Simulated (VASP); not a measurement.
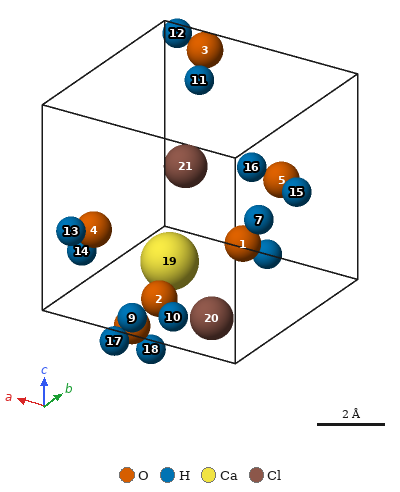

Fig. 1: The structure as given in the input (spheres-only view of the cell of the calculation, seen at an oblique angle; atoms are numbered from 1 in the order of the input).

**Molecular dynamics, with input and output: CaH₁₂Cl₂O₆ (part 1 of 5)**

The run: molecular dynamics of CaH₁₂Cl₂O₆ (disordered cell, 21 atoms in the cell). Method and program: Kohn-Sham DFT of a periodic cell, LDA, VASP PAW LDA potentials, recommended, no spin polarisation (VASP 6.6.1).

It belongs to a series of runs on one base structure; here: dynamics from the last frame of the run before.

**INCAR**
```
PREC     = Accurate       # precision mode
ENCUT    = 520            # plane-wave cutoff, eV
EDIFF    = 1E-5           # SCF threshold, eV
ISMEAR   = -1             # smearing method
SIGMA    = 0.05           # smearing width, eV
LREAL    = Auto         
LASPH    = T              # aspherical terms in the spheres
NELM     = 60             # most SCF steps
ALGO     = Normal         # electronic algorithm
ISIF     = 2              # what is computed and relaxed
LWAVE    = F              # write WAVECAR
LCHARG   = T              # write CHGCAR
IBRION   = 0              # ionic algorithm
NSW      = 40             # ionic steps
POTIM    = 0.75           # step
TEBEG    = 300.0        
TEEND    = 300.0        
ISYM     = 0            
NELMIN   = 4            
RANDOM_SEED= 291710 0 0   
MDALGO   = 2            
SMASS    = 0
```

**KPOINTS**
```
Automatic mesh
0
Gamma
  1 1 1
```

**POSCAR**
```
CaH12Cl2O6
1.0
    6.8384790000      0.0000000000      0.0000000000
    0.0000000000      6.8384790000      0.0000000000
    0.0000000000      0.0000000000      6.8384790000
O H Ca Cl
6 12 1 2
Direct
    1.1153622600      0.2432583200      0.4547969600
    0.5267310800      0.2100307500      0.0936770000
    0.7334442800      0.9099926300      0.9621274800
    0.6292647800      0.8338756800      0.5572524900
    0.1282012000      0.5797887800      0.6234004500
    0.4162671200      0.8120837300      0.1524778000
    1.1184812200      0.3789605700      0.5145071200
    0.9732103600      0.2182311300      0.4498561800
    0.6005334000      0.1036968600      0.0257504200
    0.5100402000      0.2964503600     -0.0256739000
    0.7403898500      0.8750398700      0.8285868700
    0.8408414100      0.8522473200      1.0399584700
    0.7637647700      0.8609173200      0.5033030500
    0.6086054900      0.7041826100      0.5121198000
    0.1163487600      0.6860468400      0.5235473100
    0.2684388500      0.5582862300      0.6573108300
    0.5167124200      0.8262097100      0.0477270700
    0.2952194100      0.7753212000      0.0852465200
    0.3856959400      0.0708417000      0.3687113600
    1.0086786700      0.8200367400      0.2921493700
    0.5058582600      0.3916453800      0.6688378000
```

Machine: 1 thread of AMD EPYC (Zen 3), 200 GiB of memory available, shared host.

Run as:
```bash
cat potpaw_LDA.64/O/POTCAR potpaw_LDA.64/H/POTCAR potpaw_LDA.64/Ca_sv/POTCAR potpaw_LDA.64/Cl/POTCAR > POTCAR
mpirun -np 1 vasp_gam > vasp.out
```

**OSZICAR**
```
N       E                     dE             d eps       ncg     rms          rms(c)
DAV:   1     0.753372937236E+03    0.75337E+03   -0.38334E+04    94   0.140E+03
DAV:   2    -0.347092453301E+02   -0.78808E+03   -0.76938E+03   125   0.349E+02
DAV:   3    -0.114822157922E+03   -0.80113E+02   -0.79799E+02   116   0.123E+02
DAV:   4    -0.117391478878E+03   -0.25693E+01   -0.25634E+01   156   0.204E+01
DAV:   5    -0.117448725150E+03   -0.57246E-01   -0.57222E-01   140   0.238E+00    0.195E+01
DAV:   6    -0.107144692530E+03    0.10304E+02   -0.44851E+01   109   0.274E+01    0.769E+00
DAV:   7    -0.106759528334E+03    0.38516E+00   -0.15838E+00   124   0.570E+00    0.464E+00
DAV:   8    -0.106526893130E+03    0.23264E+00   -0.45908E-01   116   0.368E+00    0.761E-01
DAV:   9    -0.106520775302E+03    0.61178E-02   -0.52815E-02   124   0.122E+00    0.310E-01
DAV:  10    -0.106525504648E+03   -0.47293E-02   -0.11782E-02   108   0.476E-01    0.181E-01
DAV:  11    -0.106526794489E+03   -0.12898E-02   -0.10080E-03   116   0.180E-01    0.102E-01
DAV:  12    -0.106528126590E+03   -0.13321E-02   -0.92242E-04   116   0.159E-01    0.280E-02
DAV:  13    -0.106528219228E+03   -0.92638E-04   -0.93984E-05   116   0.569E-02    0.174E-02
DAV:  14    -0.106528261240E+03   -0.42012E-04   -0.43074E-05   100   0.320E-02    0.917E-03
DAV:  15    -0.106528273986E+03   -0.12746E-04   -0.75274E-06    84   0.181E-02    0.433E-03
DAV:  16    -0.106528280917E+03   -0.69309E-05   -0.77991E-06    76   0.124E-02
      1 T=   301. E= -.10574895E+03 F= -.10652828E+03 E0= -.10652828E+03  EK= 0.77933E+00 SP= 0.00E+00 SK= 0.00E+00
       N       E                     dE             d eps       ncg     rms          rms(c)
DAV:   1    -0.106516526498E+03    0.11747E-01   -0.22307E+00   101   0.774E+00    0.526E-01
DAV:   2    -0.106519564297E+03   -0.30378E-02   -0.61656E-02   124   0.126E+00    0.369E-01
DAV:   3    -0.106518417273E+03    0.11470E-02   -0.70957E-03   116   0.471E-01    0.173E-01
DAV:   4    -0.106518281932E+03    0.13534E-03   -0.90589E-04   116   0.167E-01    0.781E-02
DAV:   5    -0.106518262116E+03    0.19816E-04   -0.28467E-04   132   0.101E-01    0.185E-02
DAV:   6    -0.106518266142E+03   -0.40264E-05   -0.59807E-05   108   0.383E-02
      2 T=   296. E= -.10575245E+03 F= -.10651827E+03 E0= -.10651827E+03  EK= 0.76566E+00 SP= 0.15E-03 SK= 0.23E-05
       N       E                     dE             d eps       ncg     rms          rms(c)
DAV:   1    -0.106479622701E+03    0.38639E-01   -0.14347E-01   116   0.278E+00    0.201E-01
DAV:   2    -0.106481395668E+03   -0.17730E-02   -0.23792E-02   108   0.802E-01    0.119E-01
DAV:   3    -0.106481300052E+03    0.95616E-04   -0.68685E-04   124   0.143E-01    0.712E-02
DAV:   4    -0.106481266554E+03    0.33498E-04   -0.18293E-04   116   0.760E-02    0.321E-02
DAV:   5    -0.106481258211E+03    0.83431E-05   -0.31963E-05   108   0.346E-02
      3 T=   283. E= -.10575067E+03 F= -.10648126E+03 E0= -.10648126E+03  EK= 0.73033E+00 SP= 0.26E-03 SK= 0.12E-06
       N       E                     dE             d eps       ncg     rms          rms(c)
DAV:   1    -0.106439905888E+03    0.41361E-01   -0.19619E-02   124   0.195E+00    0.102E-01
DAV:   2    -0.106440981168E+03   -0.10753E-02   -0.12418E-02   108   0.559E-01    0.630E-02
DAV:   3    -0.106440955321E+03    0.25847E-04   -0.20535E-04   140   0.760E-02    0.412E-02
DAV:   4    -0.106440943228E+03    0.12093E-04   -0.75842E-05   108   0.455E-02    0.194E-02
DAV:   5    -0.106440941377E+03    0.18511E-05   -0.11146E-05    68   0.208E-02
      4 T=   268. E= -.10574934E+03 F= -.10644094E+03 E0= -.10644094E+03  EK= 0.69205E+00 SP= -.51E-03 SK= 0.57E-04
       N       E                     dE             d eps       ncg     rms          rms(c)
DAV:   1    -0.106416133190E+03    0.24810E-01   -0.17335E-02   124   0.190E+00    0.861E-02
DAV:   2    -0.106417165969E+03   -0.10328E-02   -0.11230E-02   116   0.522E-01    0.612E-02
DAV:   3    -0.106417139738E+03    0.26231E-04   -0.15954E-04   140   0.664E-02    0.412E-02
DAV:   4    -0.106417127376E+03    0.12362E-04   -0.79774E-05   108   0.481E-02    0.187E-02
DAV:   5    -0.106417125653E+03    0.17227E-05   -0.82876E-06    68   0.181E-02
      5 T=   260. E= -.10574846E+03 F= -.10641713E+03 E0= -.10641713E+03  EK= 0.67140E+00 SP= -.31E-02 SK= 0.36E-03
       N       E                     dE             d eps       ncg     rms          rms(c)
DAV:   1    -0.106421709310E+03   -0.45819E-02   -0.14593E-02   124   0.194E+00    0.759E-02
DAV:   2    -0.106422598364E+03   -0.88905E-03   -0.95166E-03   116   0.474E-01    0.586E-02
DAV:   3    -0.106422573989E+03    0.24375E-04   -0.15437E-04   132   0.628E-02    0.381E-02
DAV:   4    -0.106422563530E+03    0.10459E-04   -0.34583E-05   108   0.319E-02    0.212E-02
DAV:   5    -0.106422559585E+03    0.39443E-05   -0.90899E-06    76   0.190E-02
      6 T=   264. E= -.10574821E+03 F= -.10642256E+03 E0= -.10642256E+03  EK= 0.68137E+00 SP= -.80E-02 SK= 0.97E-03
       N       E                     dE             d eps       ncg     rms          rms(c)
DAV:   1    -0.106458292575E+03   -0.35729E-01   -0.11643E-02   117   0.205E+00    0.667E-02
DAV:   2    -0.106459292245E+03   -0.99967E-03   -0.10394E-02   116   0.487E-01    0.477E-02
DAV:   3    -0.106459281025E+03    0.11220E-04   -0.82329E-05   124   0.463E-02    0.349E-02
DAV:   4    -0.106459267745E+03    0.13280E-04   -0.42649E-05   100   0.402E-02    0.147E-02
DAV:   5    -0.106459266686E+03    0.10589E-05   -0.80607E-06    68   0.155E-02
      7 T=   280. E= -.10574915E+03 F= -.10645927E+03 E0= -.10645927E+03  EK= 0.72346E+00 SP= -.15E-01 SK= 0.16E-02
       N       E                     dE             d eps       ncg     rms          rms(c)
DAV:   1    -0.106510444201E+03   -0.51176E-01   -0.48346E-03   110   0.223E+00    0.530E-02
DAV:   2    -0.106511289813E+03   -0.84561E-03   -0.87728E-03   108   0.466E-01    0.499E-02
DAV:   3    -0.106511271907E+03    0.17906E-04   -0.65271E-05   124   0.479E-02    0.386E-02
DAV:   4    -0.106511254224E+03    0.17683E-04   -0.11586E-04   108   0.637E-02    0.161E-02
DAV:   5    -0.106511254011E+03    0.21344E-06   -0.15473E-05    84   0.204E-02
      8 T=   302. E= -.10575140E+03 F= -.10651125E+03 E0= -.10651125E+03  EK= 0.78106E+00 SP= -.23E-01 SK= 0.18E-02
       N       E                     dE             d eps       ncg     rms          rms(c)
DAV:   1    -0.106544923714E+03   -0.33669E-01   -0.74103E-03   124   0.230E+00    0.637E-02
DAV:   2    -0.106545786790E+03   -0.86308E-03   -0.91946E-03   108   0.490E-01    0.556E-02
DAV:   3    -0.106545765550E+03    0.21240E-04   -0.91954E-05   124   0.547E-02    0.412E-02
DAV:   4    -0.106545749563E+03    0.15987E-04   -0.86914E-05   108   0.529E-02    0.184E-02
DAV:   5    -0.106545748030E+03    0.15333E-05   -0.97026E-06    68   0.179E-02
      9 T=   318. E= -.10575387E+03 F= -.10654575E+03 E0= -.10654575E+03  EK= 0.82120E+00 SP= -.31E-01 SK= 0.14E-02
       N       E                     dE             d eps       ncg     rms          rms(c)
DAV:   1    -0.106530499100E+03    0.15250E-01   -0.10374E-02   116   0.225E+00    0.727E-02
DAV:   2    -0.106531441884E+03   -0.94278E-03   -0.10024E-02   108   0.511E-01    0.506E-02
DAV:   3    -0.106531425185E+03    0.16700E-04   -0.93433E-05   124   0.524E-02    0.357E-02
DAV:   4    -0.106531413506E+03    0.11678E-04   -0.44089E-05   100   0.359E-02    0.148E-02
DAV:   5    -0.106531411904E+03    0.16022E-05   -0.65134E-06    68   0.148E-02
     10 T=   315. E= -.10575427E+03 F= -.10653141E+03 E0= -.10653141E+03  EK= 0.81341E+00 SP= -.37E-01 SK= 0.84E-03
       N       E                     dE             d eps       ncg     rms          rms(c)
DAV:   1    -0.106470253411E+03    0.61160E-01   -0.17342E-02   116   0.208E+00    0.966E-02
DAV:   2    -0.106471435233E+03   -0.11818E-02   -0.13089E-02   108   0.557E-01    0.629E-02
DAV:   3    -0.106471416181E+03    0.19052E-04   -0.16240E-04   132   0.620E-02    0.438E-02
DAV:   4    -0.106471398559E+03    0.17622E-04   -0.43140E-05   100   0.379E-02    0.182E-02
DAV:   5    -0.106471395767E+03    0.27918E-05   -0.99547E-06    68   0.190E-02
     11 T=   295. E= -.10575091E+03 F= -.10647140E+03 E0= -.10647140E+03  EK= 0.76228E+00 SP= -.42E-01 SK= 0.65E-03
       N       E                     dE             d eps       ncg     rms          rms(c)
DAV:   1    -0.106421179878E+03    0.50219E-01   -0.33598E-02   108   0.196E+00    0.137E-01
DAV:   2    -0.106422023249E+03   -0.84337E-03   -0.11523E-02   108   0.539E-01    0.718E-02
DAV:   3    -0.106421987816E+03    0.35433E-04   -0.36565E-04   116   0.936E-02    0.399E-02
DAV:   4    -0.106421976161E+03    0.11655E-04   -0.52639E-05   108   0.391E-02    0.210E-02
DAV:   5    -0.106421972025E+03    0.41360E-05   -0.10570E-05    68   0.204E-02
     12 T=   279. E= -.10574701E+03 F= -.10642197E+03 E0= -.10642197E+03  EK= 0.72191E+00 SP= -.48E-01 SK= 0.87E-03
       N       E                     dE             d eps       ncg     rms          rms(c)
DAV:   1    -0.106438772480E+03   -0.16796E-01   -0.24936E-02   108   0.194E+00    0.108E-01
DAV:   2    -0.106439901426E+03   -0.11289E-02   -0.12803E-02   116   0.516E-01    0.799E-02
DAV:   3    -0.106439841007E+03    0.60419E-04   -0.25366E-04   116   0.865E-02    0.492E-02
DAV:   4    -0.106439817749E+03    0.23258E-04   -0.10337E-04   116   0.540E-02    0.223E-02
DAV:   5    -0.106439813485E+03    0.42635E-05   -0.16702E-05    84   0.244E-02
     13 T=   288. E= -.10574899E+03 F= -.10643981E+03 E0= -.10643981E+03  EK= 0.74372E+00 SP= -.54E-01 SK= 0.12E-02
       N       E                     dE             d eps       ncg     rms          rms(c)
DAV:   1    -0.106496397708E+03   -0.56580E-01   -0.15450E-02   124   0.210E+00    0.868E-02
DAV:   2    -0.106497603972E+03   -0.12063E-02   -0.12781E-02   108   0.534E-01    0.613E-02
DAV:   3    -0.106497578723E+03    0.25249E-04   -0.14224E-04   124   0.655E-02    0.438E-02
DAV:   4    -0.106497559996E+03    0.18727E-04   -0.15516E-04   108   0.713E-02    0.180E-02
DAV:   5    -0.106497558713E+03    0.12836E-05   -0.17389E-05    84   0.229E-02
     14 T=   311. E= -.10575394E+03 F= -.10649756E+03 E0= -.10649756E+03  EK= 0.80335E+00 SP= -.61E-01 SK= 0.12E-02
       N       E                     dE             d eps       ncg     rms          rms(c)
DAV:   1    -0.106523314893E+03   -0.25755E-01   -0.26022E-02   124   0.239E+00    0.123E-01
DAV:   2    -0.106524571232E+03   -0.12563E-02   -0.14679E-02   108   0.637E-01    0.780E-02
DAV:   3    -0.106524532754E+03    0.38478E-04   -0.28471E-04   124   0.896E-02    0.513E-02
DAV:   4    -0.106524514187E+03    0.18567E-04   -0.11937E-04   108   0.635E-02    0.257E-02
DAV:   5    -0.106524509218E+03    0.49691E-05   -0.15754E-05    84   0.238E-02
     15 T=   323. E= -.10575512E+03 F= -.10652451E+03 E0= -.10652451E+03  EK= 0.83544E+00 SP= -.67E-01 SK= 0.67E-03
       N       E                     dE             d eps       ncg     rms          rms(c)
DAV:   1    -0.106496691624E+03    0.27823E-01   -0.26691E-02   116   0.246E+00    0.125E-01
DAV:   2    -0.106498030697E+03   -0.13391E-02   -0.16049E-02   108   0.675E-01    0.747E-02
DAV:   3    -0.106497993694E+03    0.37003E-04   -0.30636E-04   124   0.945E-02    0.500E-02
DAV:   4    -0.106497974428E+03    0.19266E-04   -0.15542E-04   108   0.704E-02    0.256E-02
DAV:   5    -0.106497969769E+03    0.46589E-05   -0.17534E-05    84   0.240E-02
     16 T=   315. E= -.10575359E+03 F= -.10649797E+03 E0= -.10649797E+03  EK= 0.81502E+00 SP= -.71E-01 SK= 0.30E-03
       N       E                     dE             d eps       ncg     rms          rms(c)
DAV:   1    -0.106437465181E+03    0.60509E-01   -0.17442E-02   108   0.230E+00    0.106E-01
DAV:   2    -0.106438696502E+03   -0.12313E-02   -0.14271E-02   108   0.633E-01    0.615E-02
DAV:   3    -0.106438674025E+03    0.22477E-04   -0.20527E-04   132   0.819E-02    0.451E-02
DAV:   4    -0.106438657408E+03    0.16617E-04   -0.17585E-04   108   0.773E-02    0.205E-02
DAV:   5    -0.106438656952E+03    0.45543E-06   -0.21811E-05    84   0.242E-02
     17 T=   294. E= -.10575151E+03 F= -.10643866E+03 E0= -.10643866E+03  EK= 0.76093E+00 SP= -.74E-01 SK= 0.20E-03
       N       E                     dE             d eps       ncg     rms          rms(c)
DAV:   1    -0.106378807140E+03    0.59850E-01   -0.16637E-02   108   0.211E+00    0.104E-01
DAV:   2    -0.106379853526E+03   -0.10464E-02   -0.12256E-02   108   0.575E-01    0.630E-02
DAV:   3    -0.106379827038E+03    0.26488E-04   -0.19219E-04   124   0.795E-02    0.439E-02
DAV:   4    -0.106379812389E+03    0.14650E-04   -0.10796E-04   108   0.584E-02    0.209E-02
DAV:   5    -0.106379809920E+03    0.24690E-05   -0.12660E-05    84   0.206E-02
     18 T=   274. E= -.10574945E+03 F= -.10637981E+03 E0= -.10637981E+03  EK= 0.70720E+00 SP= -.77E-01 SK= 0.35E-03
       N       E                     dE             d eps       ncg     rms          rms(c)
DAV:   1    -0.106353750152E+03    0.26062E-01   -0.14176E-02   109   0.185E+00    0.786E-02
DAV:   2    -0.106354545473E+03   -0.79532E-03   -0.87582E-03   108   0.471E-01    0.507E-02
DAV:   3    -0.106354533072E+03    0.12400E-04   -0.12732E-04   132   0.569E-02    0.342E-02
DAV:   4    -0.106354523595E+03    0.94773E-05   -0.22004E-05    92   0.270E-02
     19 T=   266. E= -.10574828E+03 F= -.10635452E+03 E0= -.10635452E+03  EK= 0.68724E+00 SP= -.82E-01 SK= 0.82E-03
       N       E                     dE             d eps       ncg     rms          rms(c)
DAV:   1    -0.106380022616E+03   -0.25490E-01   -0.81729E-03   117   0.174E+00    0.652E-02
DAV:   2    -0.106380687585E+03   -0.66497E-03   -0.72353E-03   108   0.423E-01    0.446E-02
DAV:   3    -0.106380681447E+03    0.61377E-05   -0.10261E-04   132   0.492E-02    0.308E-02
DAV:   4    -0.106380674551E+03    0.68959E-05   -0.16778E-05    76   0.251E-02
     20 T=   278. E= -.10574906E+03 F= -.10638067E+03 E0= -.10638067E+03  EK= 0.71850E+00 SP= -.88E-01 SK= 0.14E-02
       N       E                     dE             d eps       ncg     rms          rms(c)
DAV:   1    -0.106444980718E+03   -0.64299E-01   -0.61993E-03   132   0.191E+00    0.561E-02
DAV:   2    -0.106445654290E+03   -0.67357E-03   -0.71391E-03   108   0.419E-01    0.440E-02
DAV:   3    -0.106445644313E+03    0.99771E-05   -0.76800E-05   116   0.468E-02    0.321E-02
DAV:   4    -0.106445634941E+03    0.93719E-05   -0.28817E-05    92   0.299E-02
     21 T=   305. E= -.10575199E+03 F= -.10644563E+03 E0= -.10644563E+03  EK= 0.78801E+00 SP= -.96E-01 SK= 0.16E-02
       N       E                     dE             d eps       ncg     rms          rms(c)
DAV:   1    -0.106505315191E+03   -0.59671E-01   -0.69621E-03   116   0.212E+00    0.641E-02
DAV:   2    -0.106506182930E+03   -0.86774E-03   -0.92109E-03   108   0.489E-01    0.628E-02
DAV:   3    -0.106506155017E+03    0.27913E-04   -0.10275E-04   116   0.585E-02    0.476E-02
DAV:   4    -0.106506133243E+03    0.21774E-04   -0.11576E-04   108   0.591E-02    0.226E-02
DAV:   5    -0.106506131319E+03    0.19239E-05   -0.13835E-05    76   0.202E-02
     22 T=   330. E= -.10575555E+03 F= -.10650613E+03 E0= -.10650613E+03  EK= 0.85264E+00 SP= -.10E+00 SK= 0.11E-02
       N       E                     dE             d eps       ncg     rms          rms(c)
DAV:   1    -0.106514477931E+03   -0.83447E-02   -0.10793E-02   124   0.232E+00    0.869E-02
DAV:   2    -0.106515585775E+03   -0.11078E-02   -0.12152E-02   108   0.562E-01    0.577E-02
DAV:   3    -0.106515559977E+03    0.25798E-04   -0.12192E-04   116   0.649E-02    0.414E-02
DAV:   4    -0.106515544605E+03    0.15371E-04   -0.11828E-04   108   0.585E-02    0.174E-02
DAV:   5    -0.106515543566E+03    0.10392E-05   -0.99094E-06    76   0.173E-02
     23 T=   335. E= -.10575631E+03 F= -.10651554E+03 E0= -.10651554E+03  EK= 0.86708E+00 SP= -.11E+00 SK= 0.37E-03
       N       E                     dE             d eps       ncg     rms          rms(c)
DAV:   1    -0.106472228114E+03    0.43316E-01   -0.20869E-02   116   0.224E+00    0.105E-01
DAV:   2    -0.106473543012E+03   -0.13149E-02   -0.14669E-02   108   0.603E-01    0.667E-02
DAV:   3    -0.106473523167E+03    0.19846E-04   -0.18567E-04   132   0.691E-02    0.471E-02
DAV:   4    -0.106473503508E+03    0.19659E-04   -0.58803E-05   108   0.445E-02    0.197E-02
DAV:   5    -0.106473500505E+03    0.30023E-05   -0.12118E-05    68   0.208E-02
     24 T=   322. E= -.10575204E+03 F= -.10647350E+03 E0= -.10647350E+03  EK= 0.83230E+00 SP= -.11E+00 SK= 0.64E-04
       N       E                     dE             d eps       ncg     rms          rms(c)
DAV:   1    -0.106448362605E+03    0.25141E-01   -0.34343E-02   116   0.218E+00    0.138E-01
DAV:   2    -0.106449300182E+03   -0.93758E-03   -0.12493E-02   108   0.577E-01    0.693E-02
DAV:   3    -0.106449276895E+03    0.23287E-04   -0.36352E-04   116   0.924E-02    0.394E-02
```

Timing: the LDA dynamics run behind this (21 atoms in its input) took 8.5 min of wall time on one MPI rank of AMD EPYC 7R43 (Zen 3). The machine was shared, so the time is rough.
